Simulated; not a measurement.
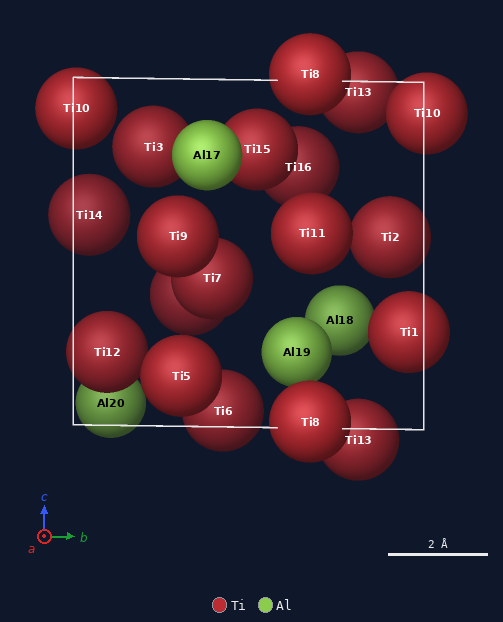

**Figure 1.** The structure as given in the input (spheres-only view of the cell of the calculation, along the a axis; atoms are numbered from 1 in the order of the input).

## Ti4Al: single-point calculation (part 1 of 2)

Ti4Al (disordered cell, 20 atoms in the cell), computed with DFT PBE, scalar-relativistic, plane waves, PAW, no spin polarisation.

It belongs to a series of runs on one base structure; here: last frame at 2520 K on a finer mesh. Figures and captions count atoms from 1; the log counts them from 0 in places.

The program's output:
```
band count auto-derived: 130 (N_el = 204.0; filled up to band 102; 123 by the electrons, moments and atoms)
Engine: dft, x86_64-unknown-linux-gnu
Pseudopotentials: kind: paw
Pseudopotential: Ti, paw, valence charge 12, recommended cutoff 420 eV (normal), Ti.paw
Pseudopotential: Al, paw, valence charge 3, recommended cutoff 420 eV (normal), Al.paw
Functional definition: PBE
  parameter kappa = 0.804
  parameter beta = 0.06672455060314922
  exchange = pbe_x(kappa = kappa, mu = beta*pi^2/3)
  correlation = pbe_c(beta = beta)
Crystal: 20 atoms, lattice volume = 368.844 Å³
Basis set: ecut = 420 eV, 7221 PW (Γ), exchange–correlation on 100×96×96 points (8 copies of the dense FFT grid, shifted against one another)
Bands: 130, of which v1, the nominal top of the filled ones, is band 102 counted from 1 (101 counted from 0)
Symmetry: 1 space group operations
Space group: P1 (ITA 1), of the structure as read, at distance tolerance 7.2e-5 Å
k-points: 14 of 27 (time reversal used)
Non-local potential: Ti, projectors of the file, l = 0: 3, l = 1: 2, l = 2: 3, l = 3: 1
Non-local potential: Al, projectors of the file, l = 0: 2, l = 1: 2, l = 2: 1
PAW form: soft (Blöchl's): semilocal exchange-correlation on the pseudo side does not see the compensation charge
PAW one-centre angular grid: Ti, 590 points (default); XC on 64 Gauss nodes
PAW one-centre angular grid: Al, 110 points (default); XC on 64 Gauss nodes
Initial density: superposition of atomic densities (neutral atoms: chi_scale 0, normalization atom), corrected by the library's trained network
Initial wavefunctions: pseudopotential atomic-orbital guess
Functional: x = pbe(κ = 0.804, μ = 0.2195149727645171), c = pbe(β = 0.06672455060314922)
SCF iter   1: F=—  HF=-42141.848644 eV  |F-HF|=—  |Δ(HF+E_count)|=         —  Δρ=6.50e-3  dr2=3.88e-1  ethr=1.77e-3  ⟨swp⟩=6.7  Hψ=7292  notcnv=0
preconditioner: auto → Kerker (q_TF=auto, 2.472 Å⁻¹)  [metal: Δε(μ)=0.014 eV  Ē_g=2.900 eV  σ=0.217 eV  W_gap=0.02  n_scr=86 (ndim 8)  ℏωp=16.9 eV  f_vac=0.000  D(μ)=28.86/eV (n_scr^D=334)]
SCF iter   2: F=—  HF=-42141.839145 eV  |F-HF|=—  |Δ(HF+E_count)|=   9.50e-3  Δρ=3.05e-3  dr2=7.82e-2  ethr=1.90e-4  ⟨swp⟩=1.0  Hψ=2100  notcnv=0
SCF iter   3: F=—  HF=-42141.836186 eV  |F-HF|=—  |Δ(HF+E_count)|=   2.96e-3  Δρ=7.36e-4  dr2=2.40e-3  ethr=3.84e-5  ⟨swp⟩=1.0  Hψ=1820  notcnv=0
SCF iter   4: F=—  HF=-42141.836086 eV  |F-HF|=—  |Δ(HF+E_count)|=   1.00e-4  Δρ=2.76e-4  dr2=3.58e-4  ethr=1.18e-6  ⟨swp⟩=2.9  Hψ=2720  notcnv=0
SCF iter   5: F=—  HF=-42141.836039 eV  |F-HF|=—  |Δ(HF+E_count)|=   4.66e-5  Δρ=5.54e-5  dr2=1.65e-5  ethr=1.75e-7  ⟨swp⟩=2.4  Hψ=2609  notcnv=0
SCF iter   6: F=—  HF=-42141.835904 eV  |F-HF|=—  |Δ(HF+E_count)|=   1.36e-4  Δρ=2.04e-5  dr2=1.86e-6  ethr=8.06e-9  ⟨swp⟩=2.8  Hψ=2756  notcnv=0
SCF iter   7: F=—  HF=-42141.835903 eV  |F-HF|=—  |Δ(HF+E_count)|=   2.48e-7  Δρ=5.03e-6  dr2=1.55e-7  ethr=9.13e-10  ⟨swp⟩=2.4  Hψ=2743  notcnv=0
SCF iter   8: F=-42141.835903 eV  HF=-42141.835903 eV  |F-HF|=9.71e-9  |Δ(HF+E_count)|=   9.83e-9  Δρ=1.57e-6  dr2=1.37e-8  ethr=4.90e-11  ⟨swp⟩=7.1  Hψ=10445  notcnv=0
SCF 1 converged in 8 iterations: F = -42141.835903 eV  dr2 = 1.37e-8
  greatest PAW one-centre occupation: 0.999 electrons in one spin orbital (limit 2), on the Ti atom at site 8 (counted from 0), in its partial waves of l = 0
```

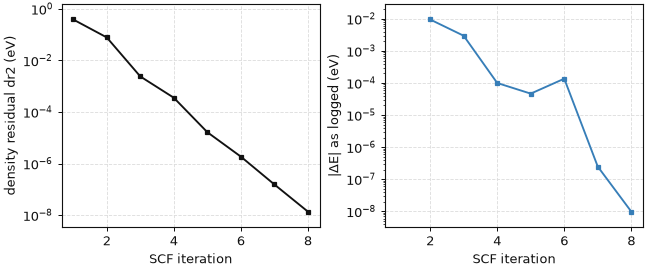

**Figure 2.** Convergence of the self-consistent field: density residual dr2 and size of the energy change against the SCF iteration. The residual falls at every step.

```
SCF converged after 8 iterations
Free energy (F): -42141.835903 eV
Harris-Foulkes:  -42141.835903 eV  (|F-HF|=9.71e-9)
Internal energy: -42137.387029 eV  (E = F + TS)
E sigma→0 (E₀):  -42139.611466 eV
Entropy (-TS):   -4.448874 eV (-222.444 meV/atom)
Fermi energy:    11.047775 eV
--- Per-component energies (eV) ---
  E_band       = -2841.833232
  E_kinetic    = 4455.139125
  E_local      = -16549.615828  (includes V_loc(G=0)·N_el)
  E_nonlocal   = 190.399037
  E_hartree    = 6943.214243
  E_xc         = -1712.574399
  E_vxc        = -2058.989197  (∫ρ·V_xc dr)
  E_paw        = -18641.631801  (= ΣΔE_a)
  E_vpaw       = -2765.192151  (= ΣTr[D̂ρ^β])
  E_aug_tail   = 0.001961  (compensation charges beyond the density's cutoff)
  E_ewald      = -16822.319366
  E_smearing   = -4.448874  (= −TS)
  E_closure    = 0.000000  (closes the sum)
  Σ components = -42141.835903   (vs F -42141.835903, Δ=0.00e0)
--- Forces (eV/Å), atoms counted from 1 ---
  atom   1  Ti     1.76267336    -0.28344936     0.68782997
  atom   2  Ti     1.81595246    -0.57321632     0.65843865
  atom   3  Ti     0.33326604    -1.35615363    -0.75227096
  atom   4  Ti     0.58561822     1.15951915     0.55312235
  atom   5  Ti    -1.17898643     0.80094046    -0.77058798
  atom   6  Ti    -0.55766190     1.44193480     1.04606991
  atom   7  Ti     0.20084020     0.16374353     1.45076739
  atom   8  Ti     0.01861649     0.23510073     0.97779954
  atom   9  Ti    -1.77405555    -2.31841163    -2.80196818
  atom  10  Ti    -1.89776388    -0.26157375    -2.15901019
  atom  11  Ti     0.60517080     0.27109591    -0.60558881
  atom  12  Ti    -0.36873829     0.50026104    -0.06873959
  atom  13  Ti    -0.13334173     1.72988644    -0.89329239
  atom  14  Ti    -1.35473825    -0.34589940     0.52443086
  atom  15  Ti    -1.48894961     1.43284861     1.60325077
  atom  16  Ti     0.16662443     0.12031777    -2.50969258
  atom  17  Al     3.17801085    -0.60184381     1.73182268
  atom  18  Al    -0.87036305    -0.35224327     0.12830472
  atom  19  Al     1.60062021    -0.40106161     1.15189790
  atom  20  Al    -0.64282084    -1.36179503     0.04740514
  max |Σ_I F_I| component: 2.65e-5 eV/Å
--- Stress (GPa, compression-positive) ---
        0.116404       1.131469       3.751688
        1.131469      -1.023213       1.113747
        3.751688       1.113747      -0.167402
  P = ⅓ Tr σ = -0.3581 GPa (-3.581 kbar)
--- Band table (eV; the first three rows and the last of 14) ---
  k-point 0: bands = ["-45.7394", "-45.7227", "-45.7000", "-45.5767", "-45.5251", "-45.5046", "-45.4907", "-45.4645", "-45.4210", "-45.3925", "-45.3533", "-45.3144", "-45.3008", "-45.2791", "-45.2260", "-45.1916", "-22.2327", "-22.2231", "-22.2057", "-22.1949", "-22.1440", "-22.1321", "-22.0873", "-22.0752", "-22.0495", "-22.0427", "-22.0248", "-22.0184", "-21.9948", "-21.9586", "-21.9391", "-21.9181", "-21.9077", "-21.8666", "-21.8651", "-21.8510", "-21.8270", "-21.7981", "-21.7965", "-21.7494", "-21.7155", "-21.7068", "-21.6926", "-21.6727", "-21.6662", "-21.6430", "-21.6269", "-21.6080", "-21.5899", "-21.5864", "-21.5626", "-21.5556", "-21.5292", "-21.5223", "-21.5154", "-21.4618", "-21.4264", "-21.4047", "-21.3529", "-21.2881", "-21.2310", "-21.2162", "-21.1863", "-21.1610", "3.7486", "5.2653", "5.8418", "6.6185", "7.4764", "7.5874", "7.8669", "8.0833", "8.2281", "8.3417", "8.8192", "8.8700", "8.9996", "9.0607", "9.2773", "9.3050", "9.3797", "9.5206", "9.5741", "9.7480", "9.8095", "9.9152", "9.9391", "10.0376", "10.1009", "10.1914", "10.2472", "10.2944", "10.3751", "10.4578", "10.5030", "10.5855", "10.6997", "10.7757", "10.7926", "10.8393", "10.8691", "10.9999", "11.0777", "11.1785", "11.2436", "11.2639", "11.3179", "11.4073", "11.4448", "11.5261", "11.6210", "11.7212", "11.7654", "11.7898", "11.9326", "11.9728", "12.1135", "12.1466", "12.2059", "12.4444", "12.4934", "12.5526", "12.5703", "12.6870", "12.8268", "12.8669", "12.9188", "13.0642", "13.1225", "13.1789"]
  k-point 1: bands = ["-45.7389", "-45.7225", "-45.7005", "-45.5767", "-45.5225", "-45.5046", "-45.4932", "-45.4634", "-45.4205", "-45.3972", "-45.3523", "-45.3123", "-45.3025", "-45.2779", "-45.2266", "-45.1909", "-22.2292", "-22.2198", "-22.2084", "-22.1921", "-22.1440", "-22.1307", "-22.0909", "-22.0697", "-22.0543", "-22.0526", "-22.0209", "-22.0123", "-21.9937", "-21.9584", "-21.9433", "-21.9237", "-21.8924", "-21.8854", "-21.8592", "-21.8488", "-21.8304", "-21.8027", "-21.7956", "-21.7503", "-21.7218", "-21.7048", "-21.6973", "-21.6734", "-21.6587", "-21.6456", "-21.6343", "-21.6094", "-21.5916", "-21.5759", "-21.5620", "-21.5495", "-21.5310", "-21.5239", "-21.5043", "-21.4645", "-21.4181", "-21.4026", "-21.3494", "-21.2926", "-21.2313", "-21.2208", "-21.1946", "-21.1587", "4.0019", "4.9782", "5.8980", "6.5681", "7.1497", "7.6160", "7.8604", "8.0177", "8.3099", "8.5192", "8.8490", "8.8822", "8.9720", "9.0514", "9.2681", "9.3476", "9.3777", "9.5371", "9.6347", "9.6853", "9.7332", "9.9147", "9.9774", "9.9971", "10.1231", "10.1689", "10.2306", "10.3189", "10.3603", "10.4673", "10.5250", "10.5576", "10.6313", "10.6740", "10.7695", "10.8798", "10.9223", "10.9979", "11.1205", "11.1517", "11.1940", "11.2912", "11.3428", "11.4365", "11.5069", "11.5548", "11.6527", "11.6885", "11.7258", "11.8573", "11.9172", "12.0048", "12.1728", "12.1980", "12.2844", "12.3921", "12.4208", "12.5693", "12.6416", "12.7072", "12.7615", "12.8241", "12.9633", "13.0216", "13.0891", "13.1237"]
  k-point 2: bands = ["-45.7389", "-45.7229", "-45.6996", "-45.5776", "-45.5240", "-45.5033", "-45.4941", "-45.4631", "-45.4218", "-45.3928", "-45.3532", "-45.3113", "-45.3033", "-45.2788", "-45.2262", "-45.1914", "-22.2334", "-22.2237", "-22.2151", "-22.1924", "-22.1381", "-22.1257", "-22.0959", "-22.0620", "-22.0545", "-22.0413", "-22.0271", "-22.0112", "-21.9902", "-21.9646", "-21.9470", "-21.9225", "-21.9050", "-21.8804", "-21.8675", "-21.8416", "-21.8233", "-21.8024", "-21.7761", "-21.7559", "-21.7285", "-21.7002", "-21.6924", "-21.6803", "-21.6625", "-21.6419", "-21.6257", "-21.6150", "-21.5923", "-21.5787", "-21.5589", "-21.5487", "-21.5300", "-21.5229", "-21.5125", "-21.4667", "-21.4271", "-21.4040", "-21.3537", "-21.2883", "-21.2308", "-21.2124", "-21.1919", "-21.1623", "4.0531", "4.8143", "5.9193", "6.6143", "7.3049", "7.5739", "7.8669", "7.9862", "8.4044", "8.5070", "8.6632", "8.8119", "8.8942", "9.1258", "9.2297", "9.3033", "9.4285", "9.4910", "9.6532", "9.7413", "9.8314", "9.9010", "9.9768", "10.0246", "10.0997", "10.1692", "10.2441", "10.3501", "10.3967", "10.4706", "10.5466", "10.6218", "10.6783", "10.7292", "10.8172", "10.8644", "10.9322", "10.9959", "11.0415", "11.1029", "11.2564", "11.2898", "11.3772", "11.3977", "11.4512", "11.5474", "11.6538", "11.7013", "11.7721", "11.8336", "11.9343", "12.0837", "12.1307", "12.2209", "12.3098", "12.3360", "12.4991", "12.5343", "12.6243", "12.6824", "12.7801", "12.8351", "12.9190", "13.0104", "13.1242", "13.1402"]
```

Time and hardware: the PBE single point behind this (20 atoms in its input) needed 69 s on 2 threads of Intel Xeon at 2.7 GHz, with a peak memory of 1.1 GiB. The command was `dft run input.yaml --threads 2 --pin off --max-ram 5120MiB --backend cpu --events-out ev --progress --plain --runs-dir out`. The host was shared with other jobs. The program was a development build.
